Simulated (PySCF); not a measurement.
**PBE/def2-SVPD run of C3H6 (SMILES C1CC1)**

Aim: the energy change on altering one bond length of C3H6 at PBE/def2-SVPD, from 2 runs. The job is set up through a Python script.

The calculation is run with PySCF 2.14.0.

1 further run of the same task is left out (set aside as unsound or not needed).

### Step 1. The system as given

C3H6: 9 atoms, total charge 0, spin state singlet. As SMILES, `C1CC1`. The shape is that of a PBE0-D4/def2-TZVP optimisation.

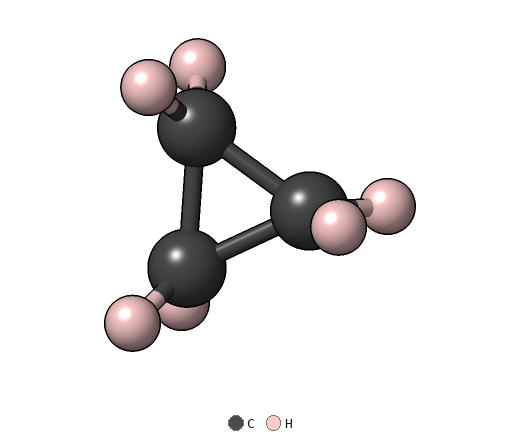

The structure, seen from a chosen angle (carbon dark grey, hydrogen pink).

### Step 2. The energy at PBE/def2-SVPD

run.py

```python
from pyscf import gto, dft

mol = gto.M(
    atom='''
C       -0.517900       0.019300      -0.686000
C        0.732100       0.469600       0.003900
C       -0.184700      -0.504300       0.676400
H       -1.333400       0.726200      -0.773800
H       -0.419800      -0.654400      -1.528000
H        0.766100       1.482700       0.384900
H        1.679800       0.102000      -0.369100
H        0.140000      -1.533900       0.760300
H       -0.773700      -0.153400       1.514500
''',
    spin=0,
    charge=0,
    verbose=4,
    basis='def2-svpd',
    max_memory=1860,
)

calc0 = dft.RKS(mol, xc='pbe')
calc0.conv_tol = 1e-10
calc0.grids.level = 5
calc0.kernel()
if not calc0.converged:
    calc0 = calc0.newton().run(calc0.mo_coeff, calc0.mo_occ)

etot = calc0.e_tot
print('E = %.10f Eh' % etot)
```

Started as:

```console
$ OMP_NUM_THREADS=1 python run.py
```

Log:

```text
PySCF version 2.14.0

[... 76 lines left out ...]
converged SCF energy = -117.646821966635
E = -117.6468219666 Eh
```

Run time: 67 s. Hardware: 1 thread of Intel Xeon at 2.50GHz (Skylake/Cascade Lake), shared host; peak memory 0.55 GiB.

### Step 3. The distorted shape

geometry.xyz

```xyz
9

C     -0.547326     0.221384    -0.433433
C      0.702674     0.671684     0.256467
C     -0.214126    -0.302216     0.928967
H     -1.362826     0.928284    -0.521233
H     -0.419800    -0.654400    -1.528000
H      0.736674     1.684784     0.637467
H      1.650374     0.304084    -0.116533
H      0.110574    -1.331816     1.012867
H     -0.803126     0.048684     1.767067
```

job.py

```python
from pyscf import gto, dft

system = gto.Mole()
system.atom = 'geometry.xyz'
system.max_memory = 1860
system.verbose = 3
system.charge = 0
system.spin = 0
system.basis = 'def2-svpd'
system.build()

ks = dft.RKS(system, xc='pbe')
ks.grids.level = 5
ks.conv_tol = 1e-10
ks.kernel()
if not ks.converged:
    ks = ks.newton().run(ks.mo_coeff, ks.mo_occ)

e_final = ks.e_tot
print('E(%s) = %.9f' % ('PBE', e_final))
```

Started as:

```console
$ OMP_NUM_THREADS=1 python job.py
```

Log:

```text
converged SCF energy = -117.613536643966
E(PBE) = -117.613536644
```

Run time: 62 s. Hardware: 1 thread of Intel Xeon at 2.50GHz (Skylake/Cascade Lake), shared host; peak memory 0.55 GiB.

### Step 4. What came out

Level: PBE/def2-SVPD.

| quantity | value |
| --- | --- |
| first shape: total energy | -117.64682 Eh |
| first shape: dipole moment | 0.00 D |
| first shape: HOMO energy | -7.12 eV |
| first shape: LUMO energy | 0.40 eV |
| first shape: HOMO–LUMO gap | 7.52 eV |
| distorted shape: total energy | -117.61354 Eh |
| distorted shape: dipole moment | 0.30 D |
| distorted shape: HOMO energy | -7.10 eV |
| distorted shape: LUMO energy | -0.21 eV |
| distorted shape: HOMO–LUMO gap | 6.89 eV |
| energy change with the C1–H5 bond stretched from 1.083 to 1.408 Å | 0.906 eV |

In words: With the C1–H5 bond stretched from 1.083 to 1.408 Å the energy rises by 0.91 eV (87.4 kJ/mol). The first shape isn't relaxed at this level, so the change isn't measured from a minimum.
